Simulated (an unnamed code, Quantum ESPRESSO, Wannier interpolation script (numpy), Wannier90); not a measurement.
**1T WS2 monolayer: topological class of the filled bands**

Aim: the topological invariants of the filled bands of 1T WS2 monolayer with spin–orbit coupling.

Main program and level: unnamed code; PBE, plane waves, spinors with spin–orbit coupling.

### 1. The structure

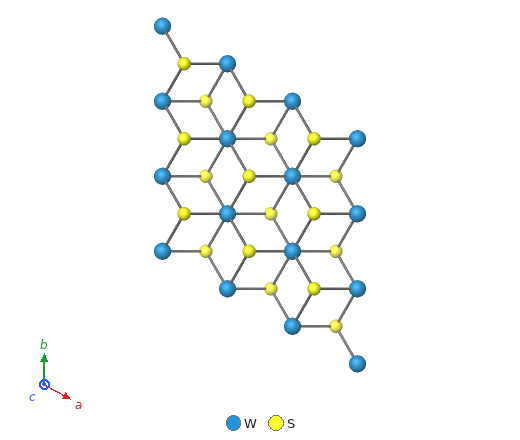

The cell as given, from above (tungsten blue, sulfur yellow). 3×3×1 cells are drawn. Some periodic images of atoms are drawn too.

The cell holds 3 atoms: 1 W and 2 S. Cell: a = 3.663 Å, b = 3.663 Å, c = 16.080 Å, α = 90.0°, β = 90.0°, γ = 120.0°. own sheet built from covalent radii, 13 A of vacuum; start for a relaxation. Vacuum lies along c.

 

### 2. Coarse relaxation

The built sheet is only a guess, so atoms and in-plane cell are relaxed first, cheaply: no spin–orbit coupling and a coarse mesh. The height of the cell is held.

Contents of input.yaml:

```yaml
crystal:
  lattice:
    - [3.66324, 0.0, 0.0]
    - [-1.83162, 3.172459, 0.0]
    - [0.0, 0.0, 16.08]
  atoms:
    - { symbol: W, position: [0.0, 0.0, 0.5] }
    - { symbol: S, position: [0.33333333, 0.66666667, 0.59580923] }
    - { symbol: S, position: [0.66666667, 0.33333333, 0.40419077] }
kpoints:
  mp_grid: { grid: [5, 5, 1] }
scf:
  occupations: { method: fermi_dirac, width: 0.05 }
  max_iter: 100
hamiltonian:
  xc: pbe
relax:
  adjacent_minimum: "off"
  f_tol: 0.05
  max_steps: 40
  cell: { fix: [c, alpha, beta] }
```

Run with:

```bash
$ dft run input.yaml --threads 4 --pin off --max-ram 10240MiB --backend cpu --events-out ev --progress --plain --runs-dir out
```

Numbers of over 12 decimals in the logs are rounded to 6 here.

The program printed:

```text
Engine: dft, x86_64-unknown-linux-gnu
Pseudopotentials: kind: paw
Pseudopotential: W, paw, valence charge 14, recommended cutoff 420 eV (normal), W.paw
Pseudopotential: S, paw, valence charge 6, recommended cutoff 420 eV (normal), S.paw
Functional definition: PBE
  parameter kappa = 0.804
  parameter beta = 0.066725
  exchange = pbe_x(kappa = kappa, mu = beta*pi^2/3)
[...]
F+E_penalty+E_count = -12190.51633389 eV   max|allowed force component| = 2.776e-3 eV/Å   (the final SCF, on the basis selected at the relaxed cell)
  cell:  # Å, volume = 146.3690 Å³
    - [3.242023, 0, 0]
    - [-1.621012, 2.807675, 0]
    - [0, 0, 16.08]
  atoms:
    - { symbol: W, position: [0, 0, 0.500000] }
    - { symbol: S, position: [0.333333, 0.666667, 0.596476] }
    - { symbol: S, position: [0.666667, 0.333333, 0.403524] }
[key lines of the parts left out:]
SCF converged after 7 iterations
Free energy (F): -12190.516334 eV
Fermi energy:    0.942890 eV
P = ⅓ Tr σ = -0.0066 GPa (-0.066 kbar)
```

It took 15 s on 4 threads of Intel Xeon at 2.70GHz, shared host; peak memory 0.45 GiB; 15 s of CPU time.

Relaxation path:

```
step  energy less that of the first step (eV)  largest force component (eV/Å)  pressure (GPa)  volume (Å³)
   1                                   0.0000                          2.1467           -7.47       186.87
   2                                  -0.8336                          0.6686           -1.55       174.22
   3                                  -1.1964                          0.3438           -0.55       157.34
   4                                  -1.2822                          0.0361            0.13       145.07
   5                                  -1.2834                          0.0078           -0.04       146.76
   6                                  -1.2836                          0.0033            0.00       146.37
  7*                                  -1.2822                          0.0028           -0.01       146.37
```

Relaxation steps marked * repeat the geometry before them on a plane-wave basis chosen anew for their cell, so energy and pressure can jump there.

Forces are held to the 12 operations that the run works with; a distortion that breaks them can't arise in this run.

```
cell as run  before  after   change
      a (Å)   3.663  3.242  -11.5 %
      b (Å)   3.663  3.242  -11.5 %
```

The atoms that moved most (Å, along periodic axes as changes of fractional coordinates times the final cell, across vacuum about the mean position):

```
atom     dx     dy      dz  length
  S2  0.000  0.000   0.011   0.011
  S3  0.000  0.000  -0.011   0.011
```

The relaxed structure:

```cif
data_structure
_symmetry_space_group_name_H-M 'P 1'
_symmetry_Int_Tables_number 1
_cell_length_a 3.2420
_cell_length_b 3.2420
_cell_length_c 16.0800
_cell_angle_alpha 90.000
_cell_angle_beta 90.000
_cell_angle_gamma 120.000
_cell_volume 146.37
loop_
_atom_site_label
_atom_site_type_symbol
_atom_site_fract_x
_atom_site_fract_y
_atom_site_fract_z
_atom_site_occupancy
W1 W 0.00000 0.00000 0.50000 1
S2 S 0.33333 0.66667 0.59648 1
S3 S 0.66667 0.33333 0.40352 1
```

### 3. Relaxation

A finer mesh and a tighter force limit carry the relaxation on; a new start also renews the basis for the changed cell.

Contents of input.yaml:

```yaml
crystal:
  lattice:
    - [3.2420234256, 0.0, 0.0]
    - [-1.6210117128, 2.8076746462, 0.0]
    - [0.0, 0.0, 16.08]
  atoms:
    - { symbol: W, position: [0.0, 0.0, 0.5] }
    - { symbol: S, position: [0.3333333333, 0.6666666667, 0.5964760051] }
    - { symbol: S, position: [0.6666666667, 0.3333333333, 0.4035239949] }
kpoints:
  mp_grid: { grid: [8, 8, 1] }
scf:
  occupations: { method: fermi_dirac, width: 0.05 }
  max_iter: 100
hamiltonian:
  xc: pbe
relax:
  adjacent_minimum: "off"
  f_tol: 0.01
  max_steps: 60
  cell: { fix: [c, alpha, beta] }
```

The program printed:

```text
[...]
Crystal: 3 atoms, lattice volume = 146.369 Å³
Basis set: ecut = 420 eV, 2921 PW (Γ), exchange–correlation on 48×48×216 points (8 copies of the dense FFT grid, shifted against one another)
Bands: 17, of which v1, the nominal top of the filled ones, is band 13 counted from 1 (12 counted from 0)
Symmetry: 12 space group operations
[...]
k-points: 10 of 64
[...]
0.000000      -0.000000       0.008738
  P = ⅓ Tr σ = 0.0065 GPa (0.065 kbar)
--- Relaxed structure (3 steps of the walk, 3 accepted, 1 SCFs on fresh bases) ---
[...]
cell:  # Å, volume = 143.6979 Å³
    - [3.212305, 0.0, 0]
    - [-1.606153, 2.781938, 0]
    - [0, 0, 16.08]
  atoms:
    - { symbol: W, position: [0, 0, 0.5] }
    - { symbol: S, position: [0.333333, 0.666667, 0.597977] }
    - { symbol: S, position: [0.666667, 0.333333, 0.402023] }
[key lines of the parts left out:]
SCF converged after 5 iterations
Free energy (F): -12190.531012 eV
Fermi energy:    1.412396 eV
```

The job ended after 3.6 s (4 threads; peak memory 0.43 GiB; 10 s of CPU time).

Step by step:

```
step  energy less that of the first step (eV)  largest force component (eV/Å)  pressure (GPa)  volume (Å³)
   1                                   0.0000                          0.1187           -0.06       146.37
   2                                  -0.0055                          0.0391           -0.07       143.48
   3                                  -0.0056                          0.0023            0.01       143.70
  4*                                  -0.0054                          0.0025            0.01       143.70
```

Relaxation steps marked * repeat the geometry before them on a plane-wave basis chosen anew for their cell, so energy and pressure can jump there.

Forces are held to the 12 operations that the run works with; a distortion that breaks them can't arise in this run.

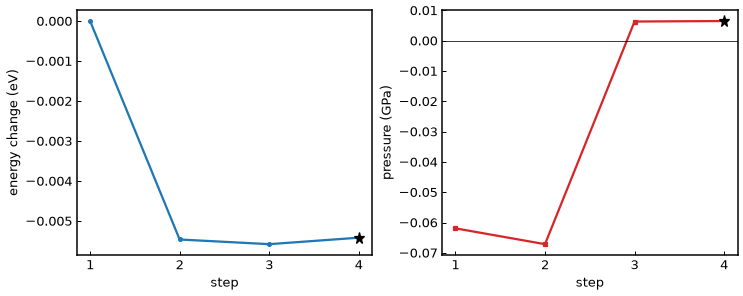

Energy and pressure along the relaxation. Stars mark steps on a basis chosen anew.

```
cell as run  before  after  change
      a (Å)   3.242  3.212  -0.9 %
      b (Å)   3.242  3.212  -0.9 %
```

The atoms that moved most (Å, along periodic axes as changes of fractional coordinates times the final cell, across vacuum about the mean position):

```
atom     dx     dy      dz  length
  S2  0.000  0.000   0.024   0.024
  S3  0.000  0.000  -0.024   0.024
```

The relaxed structure:

```xyz
3
Lattice="3.2123 0.0000 0.0000 -1.6062 2.7819 0.0000 0.0000 0.0000 16.0800" Properties=species:S:1:pos:R:3
W     0.0000    0.0000    8.0400
S     0.0000    1.8546    9.6155
S     1.6062    0.9273    6.4645
```

### 4. Self-consistent run, the unnamed code

Spin–orbit coupling can change the order of the bands, so the run uses two-component states.

Contents of input.yaml:

```yaml
crystal:
  lattice:
    - [3.2123053783, 0.0, 0.0]
    - [-1.6061526891, 2.7819380623, 0.0]
    - [0.0, 0.0, 16.08]
  atoms:
    - { symbol: W, position: [0.0, 0.0, 0.5] }
    - { symbol: S, position: [0.3333333333, 0.6666666667, 0.5979773239] }
    - { symbol: S, position: [0.6666666667, 0.3333333333, 0.4020226761] }
kpoints:
  mp_grid: { grid: [8, 8, 1] }
  band_path:
    path:
      - [0.0, 0.0, 0.0]
      - [0.5, 0.0, 0.0]
      - [0.3333333333, 0.3333333333, 0.0]
      - [0.0, 0.0, 0.0]
    npoints: 15
scf:
  occupations: { method: fermi_dirac, width: 0.05 }
  n_extra_bands: 12
  max_iter: 120
hamiltonian:
  xc: pbe
magnetization:
  noncollinear: true
  spin_orbit: true
output:
  write_bands: true
  eigenvalues: true
checkpoint:
  write: ck
```

The program printed:

```text
[...]
non-collinear run that drives no moment, with spin-orbit: no starting moment large enough to seed its density (crystal.atoms[].spin), no starting occupations that ask for one, no magnetisation constraint and no magnetic field, so the semilocal B_xc is pinned to zero
Crystal: 3 atoms, lattice volume = 143.698 Å³
Basis set: ecut = 420 eV, 2849 PW (Γ)
[...]
k-point 0: bands = [... 22 lower, 0.5881, 0.5881, 0.7270, 0.7270, 0.7991, 0.7991, 0.8584, 0.8584, ... 8 higher]
  k-point 1: bands = [... 22 lower, -0.3412, -0.3412, 0.4222, 0.4222, 1.5055, 1.5055, 1.7459, 1.7459, ... 8 higher]
  k-point 2: bands = [... 22 lower, -0.8213, -0.8213, -0.1406, -0.1406, 2.0242, 2.0242, 2.3534, 2.3534, ... 8 higher]
  k-point 9: bands = [... 22 lower, -2.2760, -2.2760, 1.2991, 1.2991, 2.3506, 2.3506, 2.7522, 2.7522, ... 8 higher]
[key lines of the parts left out:]
SCF converged after 7 iterations
Magnetization: |M| = 0.0000 μB,  M = (+0.0000, +0.0000, +0.0000) μB
Free energy (F): -12215.157416 eV
Fermi energy:    1.381682 eV
```

Run time: 13 s. Hardware: 4 threads; peak memory 0.74 GiB.

This step gave:

| Item | Value |
| --- | --- |
| Fermi energy | 1.382 eV |

The run, held to time reversal, converged; its Fermi energy lies at 1.38 eV on this program's zero.

### 5. Topological invariants

The run restarts from the converged density, follows the filled states over planes of the zone, and reads parities where the symmetry of the state allows it.

input.yaml, the sections that differ from step 4:

```yaml
kpoints:
  mp_grid: { grid: [8, 8, 1] }
checkpoint:
  read: ck
output:
  topological_invariants: true
# crystal, scf, hamiltonian, magnetization: as in step 4
```

The program printed:

```text
[...]
Crystal: 3 atoms, lattice volume = 143.698 Å³
Basis set: ecut = 420 eV, 2849 PW (Γ)
Bands: 38, of which v1, the nominal top of the filled ones, is band 26 counted from 1 (25 counted from 0)
Symmetry: 12 space group operations + 12 with time reversal
[...]
k-points: 10 of 64
[...]
--- Topological invariants of the lowest 26 bands, as many as the electrons (of this functional, at the state reached) ---
  two sampled axes: the sheet's index is ν = 1
  bands 26 and 27 are separated throughout the plane, as estimated from the states at the SCF's k-points
  smallest direct gap kept (no minimum is searched for): 0.0381 eV, known to 3.2e-4 eV, at k = (0.0078, 0.9922, 0.0000) in reciprocal vectors
  plane       ν
  k3 = 0      1
[key lines of the parts left out:]
Converged-ψ floor refinement (derivative, response, wavefunction or occupation consumer): ⟨swp⟩=7.3  Hψ=1784  notcnv=0
SCF converged after 3 iterations
Magnetization: |M| = 0.0000 μB,  M = (+0.0000, +0.0000, +0.0000) μB
Free energy (F): -12215.157416 eV
Fermi energy:    1.381579 eV
```

Wall time 19 s (4 threads); peak memory 0.87 GiB.

Planes of the zone:

```
normal   place  result
    b3  centre   ν = 1
```

Odd-parity filled bands at the time-reversal-invariant points:

```
              k  odd bands
(0.0, 0.0, 0.0)         12
(0.0, 0.5, 0.0)         14
(0.5, 0.0, 0.0)         14
(0.5, 0.5, 0.0)         14
```

The Z₂ index is 1: the filled bands are those of a quantum spin Hall system, with protected edge states across the direct gap. But these bands overlap the next ones in energy by 0.54 eV, so the system conducts: the index belongs to the lowest 26 bands, and no quantised response follows.

### 6. What came out

| Quantity | Value |
| --- | --- |
| direct gap above the lowest 26 bands | open |
| Z₂ index of the sheet | 1 |

In words: The Z₂ index is 1: the filled bands are those of a quantum spin Hall system, with protected edge states across the direct gap. But these bands overlap the next ones in energy by 0.54 eV, so the system conducts: the index belongs to the lowest 26 bands, and no quantised response follows. Semilocal functionals can invert narrow gaps falsely.

[Logs and program files are shortened in this print: banners, set-up blocks, solver, clock and traceback lines can be left out without a mark of their own.]

[Logs are printed without paths, hosts, clocks, repeated set-up lines and the standing remarks that a program may print on its own settings, such as how far it seeks lower states.]

[Hosts, paths, dates, database ids (printed as entryN), source tags and the programs' standing remarks are cut or masked in the printed files.]

[Where a cell is said to come from a database of computed structures, the database is the Materials Project.]

[Lattice constants of own cells that a recipe calls measured were typed without a cited source.]

[This study's Quantum ESPRESSO runs used version 7.5.]
